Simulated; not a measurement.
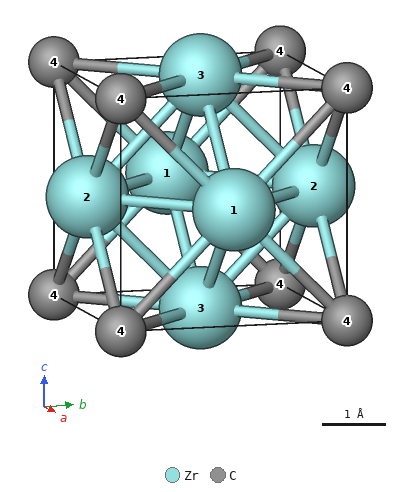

Fig. 1: The structure as given in the input (ball-and-stick view of the cell of the calculation, seen slightly off an axis; atoms are numbered from 1 in the order of the input). Near neighbours in the crystal (not all of them lie inside the picture): Zr has 4 C at 2.69 Å and 8 Zr at 2.69 Å; C has 12 Zr at 2.69 Å.

## Geometry relaxation of Zr3C (part 1 of 2)

Zr3C (Pm-3m, 4 atoms in the cell), computed with DFT PBE, scalar-relativistic, plane waves, PAW, no spin polarisation.

The structure was made by swapping elements on the sites of another compound; it need not be a known phase. It belongs to a series of runs on one base structure; here: Cu3Au (L1_2) type (Pm-3m, No. 221). Figures and captions count atoms from 1; the log counts them from 0 in places.

**Log**
```
Engine: dft, aarch64-unknown-linux-gnu
Pseudopotentials: kind: paw
Pseudopotential: Zr, paw, valence charge 12, recommended cutoff 420 eV (normal), Zr.paw
Pseudopotential: C, paw, valence charge 4, recommended cutoff 420 eV (normal), C.paw
Functional definition: PBE
  parameter kappa = 0.804
  parameter beta = 0.06672455060314922
  exchange = pbe_x(kappa = kappa, mu = beta*pi^2/3)
  correlation = pbe_c(beta = beta)
Crystal: 4 atoms, lattice volume = 55.030 Å³
Basis set: ecut = 420 eV, 1045 PW (Γ), exchange–correlation on 54×54×54 points (8 copies of the dense FFT grid, shifted against one another)
Bands: 24, of which v1, the nominal top of the filled ones, is band 20 counted from 1 (19 counted from 0)
Symmetry: 48 space group operations
Space group: Pm-3m (ITA 221), of the structure as read, at distance tolerance 3.8e-5 Å
k-points: 10 of 64
Non-local potential: Zr, projectors of the file, l = 0: 3, l = 1: 2, l = 2: 2, l = 3: 2
Non-local potential: C, projectors of the file, l = 0: 2, l = 1: 2, l = 2: 1
PAW form: soft (Blöchl's): semilocal exchange-correlation on the pseudo side does not see the compensation charge
PAW one-centre angular grid: Zr, 590 points (default); XC on 64 Gauss nodes
PAW one-centre angular grid: C, 110 points (default); XC on 64 Gauss nodes
Initial density: superposition of atomic densities (neutral atoms: chi_scale 0, normalization atom), corrected by the library's trained network
Initial wavefunctions: pseudopotential atomic-orbital guess
Functional: x = pbe(κ = 0.804, μ = 0.2195149727645171), c = pbe(β = 0.06672455060314922)
SCF iter   1: F=—  HF=-12798.439024 eV  |F-HF|=—  |Δ(HF+E_count)|=         —  Δρ=9.23e-3  dr2=4.02e-2  ethr=1.77e-3  ⟨swp⟩=4.3  Hψ=996  notcnv=0
preconditioner: auto → Kerker (q_TF=auto, 2.587 Å⁻¹)  [metal: Δε(μ)=0.081 eV  Ē_g=17.275 eV  σ=0.100 eV  W_gap=0.43  n_scr=18 (ndim 8)  ℏωp=29.2 eV  f_vac=0.000  D(μ)=6.08/eV (n_scr^D=80)]
SCF iter   2: F=—  HF=-12798.438008 eV  |F-HF|=—  |Δ(HF+E_count)|=   1.02e-3  Δρ=4.55e-3  dr2=8.20e-3  ethr=1.01e-4  ⟨swp⟩=1.5  Hψ=330  notcnv=0
SCF iter   3: F=—  HF=-12798.436801 eV  |F-HF|=—  |Δ(HF+E_count)|=   1.21e-3  Δρ=1.23e-3  dr2=6.92e-4  ethr=2.05e-5  ⟨swp⟩=1.1  Hψ=256  notcnv=0
SCF iter   4: F=—  HF=-12798.436690 eV  |F-HF|=—  |Δ(HF+E_count)|=   1.11e-4  Δρ=2.40e-4  dr2=2.34e-5  ethr=1.73e-6  ⟨swp⟩=1.0  Hψ=237  notcnv=0
SCF iter   5: F=—  HF=-12798.436719 eV  |F-HF|=—  |Δ(HF+E_count)|=   2.89e-5  Δρ=3.84e-5  dr2=3.90e-7  ethr=5.85e-8  ⟨swp⟩=1.4  Hψ=251  notcnv=0
SCF iter   6: F=-12798.436720 eV  HF=-12798.436720 eV  |F-HF|=2.43e-9  |Δ(HF+E_count)|=   2.02e-7  Δρ=5.53e-6  dr2=1.24e-8  ethr=2.50e-10  ⟨swp⟩=5.6  Hψ=994  notcnv=0
SCF 1 converged in 6 iterations: F = -12798.436720 eV  dr2 = 1.24e-8
  greatest PAW one-centre occupation: 0.996 electrons in one spin orbital (limit 2), on the Zr atom at site 2 (counted from 0), in its partial waves of l = 0
relax step   1: F+E_penalty+E_count = -12798.43671955 eV  Δ(F+E_penalty+E_count) = +0.000e0 eV  max|allowed force component| = 2.840e-29 eV/Å  Δτ_max = 0.0000 Å  P = +38.496 GPa  Ω = 55.030 Å³  (6 SCF iters, dr2 threshold 1.00e-7 eV, accepted)
Crystal: 4 atoms, lattice volume = 63.476 Å³
Basis set: ecut = 420 eV, 1237 PW (Γ), exchange–correlation on 54×54×54 points (8 copies of the dense FFT grid, shifted against one another)
Initial density: handed on by an earlier stage of this run
Initial wavefunctions: those handed on with the density
iter 1 solved again at ethr=1.09e-4 eV; its pass at ethr=3.10e-3 eV (dr2=4.35e-2 eV) is discarded
SCF iter   1: F=—  HF=-12799.649641 eV  |F-HF|=—  |Δ(HF+E_count)|=         —  Δρ=7.36e-3  dr2=4.43e-2  ethr=1.09e-4  ⟨swp⟩=1.0  Hψ=1242  notcnv=0
preconditioner: auto → Resta (q_TF=auto, 2.526 Å⁻¹)  ε∞=17.2  [insulator: Δε(μ)=0.148 eV  Ē_g=4.633 eV  σ=0.100 eV  W_gap=0.68  n_scr=18 (ndim 8)  ℏωp=18.6 eV  f_vac=0.000  D(μ)=3.85/eV (n_scr^D=32)  ε∞_Penn≈17.2]
SCF iter   2: F=—  HF=-12799.641956 eV  |F-HF|=—  |Δ(HF+E_count)|=   7.68e-3  Δρ=4.38e-3  dr2=1.59e-2  ethr=1.09e-4  ⟨swp⟩=1.0  Hψ=240  notcnv=0
SCF iter   3: F=—  HF=-12799.637701 eV  |F-HF|=—  |Δ(HF+E_count)|=   4.25e-3  Δρ=6.72e-4  dr2=5.29e-4  ethr=3.97e-5  ⟨swp⟩=2.7  Hψ=410  notcnv=0
SCF iter   4: F=—  HF=-12799.637615 eV  |F-HF|=—  |Δ(HF+E_count)|=   8.67e-5  Δρ=3.19e-4  dr2=6.06e-5  ethr=1.32e-6  ⟨swp⟩=2.0  Hψ=312  notcnv=0
SCF iter   5: F=—  HF=-12799.637605 eV  |F-HF|=—  |Δ(HF+E_count)|=   9.68e-6  Δρ=5.46e-5  dr2=9.91e-7  ethr=1.51e-7  ⟨swp⟩=2.0  Hψ=307  notcnv=0
SCF iter   6: F=-12799.637606 eV  HF=-12799.637606 eV  |F-HF|=9.77e-9  |Δ(HF+E_count)|=   5.75e-7  Δρ=9.14e-6  dr2=4.41e-8  ethr=1.00e-9  ⟨swp⟩=5.2  Hψ=1039  notcnv=0
SCF 2 converged in 6 iterations: F = -12799.637606 eV  dr2 = 4.41e-8
relax step   2: F+E_penalty+E_count = -12799.63760552 eV  Δ(F+E_penalty+E_count) = -1.201e0 eV  max|allowed force component| = 7.941e-29 eV/Å  Δτ_max = 0.0000 Å  P = +10.230 GPa  Ω = 63.476 Å³  energy of the carried Pulay correction = -7.140e-3 eV  (6 SCF iters, dr2 threshold 4.00e-7 eV, accepted)
Crystal: 4 atoms, lattice volume = 67.203 Å³
Basis set: ecut = 420 eV, 1357 PW (Γ), exchange–correlation on 54×54×54 points (8 copies of the dense FFT grid, shifted against one another)
iter 1 solved again at ethr=2.97e-5 eV; its pass at ethr=3.10e-3 eV (dr2=1.19e-2 eV) is discarded
SCF iter   1: F=—  HF=-12799.779748 eV  |F-HF|=—  |Δ(HF+E_count)|=         —  Δρ=2.81e-3  dr2=1.15e-2  ethr=2.97e-5  ⟨swp⟩=1.1  Hψ=1243  notcnv=0
preconditioner: auto → Resta (q_TF=auto, 2.502 Å⁻¹)  ε∞=17.8  [insulator: Δε(μ)=0.227 eV  Ē_g=4.420 eV  σ=0.100 eV  W_gap=0.81  n_scr=18 (ndim 8)  ℏωp=18.1 eV  f_vac=0.000  D(μ)=2.87/eV (n_scr^D=26)  ε∞_Penn≈17.8]
SCF iter   2: F=—  HF=-12799.777650 eV  |F-HF|=—  |Δ(HF+E_count)|=   2.10e-3  Δρ=1.73e-3  dr2=3.83e-3  ethr=2.88e-5  ⟨swp⟩=1.4  Hψ=246  notcnv=0
SCF iter   3: F=—  HF=-12799.776552 eV  |F-HF|=—  |Δ(HF+E_count)|=   1.10e-3  Δρ=4.48e-4  dr2=3.36e-4  ethr=9.57e-6  ⟨swp⟩=2.8  Hψ=403  notcnv=0
SCF iter   4: F=—  HF=-12799.776428 eV  |F-HF|=—  |Δ(HF+E_count)|=   1.24e-4  Δρ=1.46e-4  dr2=1.10e-5  ethr=8.40e-7  ⟨swp⟩=2.0  Hψ=301  notcnv=0
SCF iter   5: F=-12799.776429 eV  HF=-12799.776429 eV  |F-HF|=7.39e-8  |Δ(HF+E_count)|=   1.60e-7  Δρ=2.10e-5  dr2=1.52e-7  ethr=1.00e-9  ⟨swp⟩=3.1  Hψ=1021  notcnv=0
SCF 3 converged in 5 iterations: F = -12799.776429 eV  dr2 = 1.52e-7
  greatest PAW one-centre occupation: 0.996 electrons in one spin orbital (limit 2), on the Zr atom at site 0 (counted from 0), in its partial waves of l = 0
relax step   3: F+E_penalty+E_count = -12799.77642859 eV  Δ(F+E_penalty+E_count) = -1.388e-1 eV  max|allowed force component| = 9.762e-30 eV/Å  Δτ_max = 0.0000 Å  P = +2.298 GPa  Ω = 67.203 Å³  energy of the carried Pulay correction = -9.979e-3 eV  (5 SCF iters, dr2 threshold 4.00e-7 eV, accepted)
Crystal: 4 atoms, lattice volume = 68.365 Å³
iter 1 solved again at ethr=2.99e-6 eV; its pass at ethr=3.10e-3 eV (dr2=1.19e-3 eV) is discarded
SCF iter   1: F=—  HF=-12799.785015 eV  |F-HF|=—  |Δ(HF+E_count)|=         —  Δρ=8.47e-4  dr2=1.18e-3  ethr=2.99e-6  ⟨swp⟩=1.1  Hψ=1246  notcnv=0
preconditioner: auto → Resta (q_TF=auto, 2.495 Å⁻¹)  ε∞=18.0  [insulator: Δε(μ)=0.251 eV  Ē_g=4.352 eV  σ=0.100 eV  W_gap=0.79  n_scr=18 (ndim 8)  ℏωp=18.0 eV  f_vac=0.000  D(μ)=2.71/eV (n_scr^D=26)  ε∞_Penn≈18.0]
SCF iter   2: F=—  HF=-12799.784801 eV  |F-HF|=—  |Δ(HF+E_count)|=   2.15e-4  Δρ=5.18e-4  dr2=3.74e-4  ethr=2.96e-6  ⟨swp⟩=1.7  Hψ=251  notcnv=0
SCF iter   3: F=—  HF=-12799.784618 eV  |F-HF|=—  |Δ(HF+E_count)|=   1.83e-4  Δρ=1.56e-4  dr2=4.41e-5  ethr=9.35e-7  ⟨swp⟩=2.3  Hψ=326  notcnv=0
SCF iter   4: F=—  HF=-12799.784608 eV  |F-HF|=—  |Δ(HF+E_count)|=   9.16e-6  Δρ=4.54e-5  dr2=1.04e-6  ethr=1.10e-7  ⟨swp⟩=2.0  Hψ=303  notcnv=0
SCF iter   5: F=-12799.784609 eV  HF=-12799.784609 eV  |F-HF|=5.53e-9  |Δ(HF+E_count)|=   5.14e-8  Δρ=6.43e-6  dr2=1.45e-8  ethr=1.00e-9  ⟨swp⟩=5.0  Hψ=921  notcnv=0
SCF 4 converged in 5 iterations: F = -12799.784609 eV  dr2 = 1.45e-8
relax step   4: F+E_penalty+E_count = -12799.78460851 eV  Δ(F+E_penalty+E_count) = -8.180e-3 eV  max|allowed force component| = 3.727e-29 eV/Å  Δτ_max = 0.0000 Å  P = +0.219 GPa  Ω = 68.365 Å³  energy of the carried Pulay correction = -1.083e-2 eV  (5 SCF iters, dr2 threshold 4.00e-7 eV, accepted)
Basis set: ecut = 420 eV, 1357 PW (Γ), exchange–correlation on 60×60×60 points (8 copies of the dense FFT grid, shifted against one another)
Initial wavefunctions: pseudopotential atomic-orbital guess (no wavefunctions were taken with the density)
iter 1 solved again at ethr=3.75e-7 eV; its pass at ethr=3.10e-3 eV (dr2=1.50e-4 eV) is discarded
SCF iter   1: F=—  HF=-12799.804824 eV  |F-HF|=—  |Δ(HF+E_count)|=         —  Δρ=7.94e-4  dr2=1.32e-4  ethr=3.75e-7  ⟨swp⟩=3.0  Hψ=1430  notcnv=0
preconditioner: auto → Resta (q_TF=auto, 2.495 Å⁻¹)  ε∞=18.1  [insulator: Δε(μ)=0.256 eV  Ē_g=4.349 eV  σ=0.100 eV  W_gap=0.78  n_scr=18 (ndim 8)  ℏωp=18.0 eV  f_vac=0.000  D(μ)=2.69/eV (n_scr^D=26)  ε∞_Penn≈18.1]
SCF iter   2: F=—  HF=-12799.804931 eV  |F-HF|=—  |Δ(HF+E_count)|=   1.07e-4  Δρ=3.91e-4  dr2=1.49e-5  ethr=3.29e-7  ⟨swp⟩=2.0  Hψ=309  notcnv=0
SCF iter   3: F=—  HF=-12799.804975 eV  |F-HF|=—  |Δ(HF+E_count)|=   4.39e-5  Δρ=1.61e-4  dr2=2.60e-6  ethr=3.73e-8  ⟨swp⟩=2.0  Hψ=297  notcnv=0
SCF iter   4: F=—  HF=-12799.804985 eV  |F-HF|=—  |Δ(HF+E_count)|=   9.87e-6  Δρ=4.34e-6  dr2=5.06e-9  ethr=6.51e-9  ⟨swp⟩=2.0  Hψ=308  notcnv=0
SCF iter   5: F=-12799.804985 eV  HF=-12799.804985 eV  |F-HF|=9.64e-11  |Δ(HF+E_count)|=   3.17e-9  Δρ=5.42e-7  dr2=1.78e-10  ethr=6.40e-12  ⟨swp⟩=4.2  Hψ=882  notcnv=0
SCF 5 converged in 5 iterations: F = -12799.804985 eV  dr2 = 1.78e-10
relax step   5: F+E_penalty+E_count = -12799.80498506 eV  Δ(F+E_penalty+E_count) = -2.038e-2 eV  max|allowed force component| = 3.106e-29 eV/Å  Δτ_max = 0.0000 Å  P = +0.482 GPa  Ω = 68.365 Å³  stress off target by 4.82e-1 GPa  SCF on the basis re-selected at this cell (its energy is not comparable with the rows above)  (5 SCF iters)
basis re-selected at this cell: Δ(F+E_penalty+E_count) = -2.038e-2 eV, ΔP = +0.262 GPa vs the last step (what re-selecting the basis moved, of the pressure what is left beyond the Pulay correction that the steps carried, after the strain that the cell walked since its last selection, with what the two solves' SCF thresholds leave and, on support functions, any second-order correction that the steps lacked; it is no measure of the basis error at this ecutwfc). The dense FFT grid was sized anew with the basis: this SCF ran on 30×30×30 points, the steps before it on 27×27×27, so part of this shift can come from that change (see relax.cell in the input reference). This SCF's stress stands 4.82e-1 GPa from its target on what of the cell is left free (relax.cell.stress_tol is 4.00e-1 GPa) and its largest allowed force component is 3.11e-29 eV/Å (relax.f_tol is 4.00e-2 eV/Å): not within both, so this SCF does not close the relaxation
Crystal: 4 atoms, lattice volume = 68.647 Å³
iter 1 solved again at ethr=1.76e-7 eV; its pass at ethr=3.10e-3 eV (dr2=7.02e-5 eV) is discarded
SCF iter   1: F=—  HF=-12799.805272 eV  |F-HF|=—  |Δ(HF+E_count)|=         —  Δρ=2.03e-4  dr2=7.09e-5  ethr=1.76e-7  ⟨swp⟩=2.0  Hψ=1173  notcnv=0
preconditioner: auto → Resta (q_TF=auto, 2.493 Å⁻¹)  ε∞=18.1  [insulator: Δε(μ)=0.258 eV  Ē_g=4.335 eV  σ=0.100 eV  W_gap=0.78  n_scr=18 (ndim 8)  ℏωp=17.9 eV  f_vac=0.000  D(μ)=2.68/eV (n_scr^D=26)  ε∞_Penn≈18.1]
SCF iter   2: F=—  HF=-12799.805262 eV  |F-HF|=—  |Δ(HF+E_count)|=   1.01e-5  Δρ=1.23e-4  dr2=2.15e-5  ethr=1.76e-7  ⟨swp⟩=1.9  Hψ=262  notcnv=0
SCF iter   3: F=—  HF=-12799.805256 eV  |F-HF|=—  |Δ(HF+E_count)|=   6.05e-6  Δρ=3.91e-5  dr2=2.87e-6  ethr=5.38e-8  ⟨swp⟩=2.3  Hψ=326  notcnv=0
SCF iter   4: F=-12799.805256 eV  HF=-12799.805256 eV  |F-HF|=6.93e-9  |Δ(HF+E_count)|=   5.98e-7  Δρ=1.11e-5  dr2=5.94e-8  ethr=1.00e-9  ⟨swp⟩=2.8  Hψ=833  notcnv=0
SCF 6 converged in 4 iterations: F = -12799.805256 eV  dr2 = 5.94e-8
relax step   6: F+E_penalty+E_count = -12799.80525571 eV  Δ(F+E_penalty+E_count) = -2.707e-4 eV  max|allowed force component| = 1.108e-29 eV/Å  Δτ_max = 0.0000 Å  P = +0.011 GPa  Ω = 68.647 Å³  energy of the carried Pulay correction = -1.597e-4 eV  (4 SCF iters, dr2 threshold 4.00e-7 eV, accepted)
iter 1 solved again at ethr=8.40e-9 eV; its pass at ethr=3.10e-3 eV (dr2=3.36e-6 eV) is discarded
SCF iter   1: F=—  HF=-12799.805516 eV  |F-HF|=—  |Δ(HF+E_count)|=         —  Δρ=2.45e-5  dr2=9.96e-8  ethr=8.40e-9  ⟨swp⟩=3.6  Hψ=1626  notcnv=0
preconditioner: auto → Resta (q_TF=auto, 2.493 Å⁻¹)  ε∞=18.1  [insulator: Δε(μ)=0.259 eV  Ē_g=4.334 eV  σ=0.100 eV  W_gap=0.78  n_scr=18 (ndim 8)  ℏωp=17.9 eV  f_vac=0.000  D(μ)=2.68/eV (n_scr^D=18)  ε∞_Penn≈18.1]
SCF iter   2: F=—  HF=-12799.805519 eV  |F-HF|=—  |Δ(HF+E_count)|=   2.96e-6  Δρ=1.31e-5  dr2=3.00e-8  ethr=2.49e-10  ⟨swp⟩=2.1  Hψ=316  notcnv=0
SCF iter   3: F=—  HF=-12799.805519 eV  |F-HF|=—  |Δ(HF+E_count)|=   1.14e-7  Δρ=2.10e-6  dr2=4.02e-9  ethr=7.49e-11  ⟨swp⟩=2.7  Hψ=429  notcnv=0
SCF iter   4: F=-12799.805519 eV  HF=-12799.805519 eV  |F-HF|=1.67e-10  |Δ(HF+E_count)|=  3.27e-10  Δρ=7.07e-7  dr2=2.47e-10  ethr=6.40e-12  ⟨swp⟩=4.1  Hψ=722  notcnv=0
SCF 7 converged in 4 iterations: F = -12799.805519 eV  dr2 = 2.47e-10
relax step   7: F+E_penalty+E_count = -12799.80551877 eV  Δ(F+E_penalty+E_count) = -2.631e-4 eV  max|allowed force component| = 6.147e-30 eV/Å  Δτ_max = 0.0000 Å  P = +0.011 GPa  Ω = 68.647 Å³  stress off target by 1.13e-2 GPa  SCF on the basis re-selected at this cell (its energy is not comparable with the rows above)  (4 SCF iters)
```

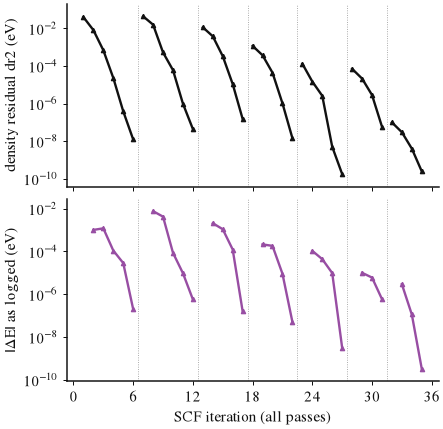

Fig. 2: Convergence of the self-consistent field: density residual dr2 and size of the energy change against the SCF iteration. The dotted lines part the SCF passes of the relaxation: geometry steps, rejected trials and re-solves on a re-selected basis. The 7 passes take 4 to 6 iterations each, 35 in all.

Run time: the PBE cell relaxation behind this (4 atoms in its input) needed 9 s on one thread of Arm Neoverse V1, with a peak memory of 0.31 GiB. The command was `dft run input.yaml --threads 1 --pin off --max-ram 2560MiB --backend cpu --events-out ev --progress --plain --runs-dir out`. The host was shared, and the program was a development build.
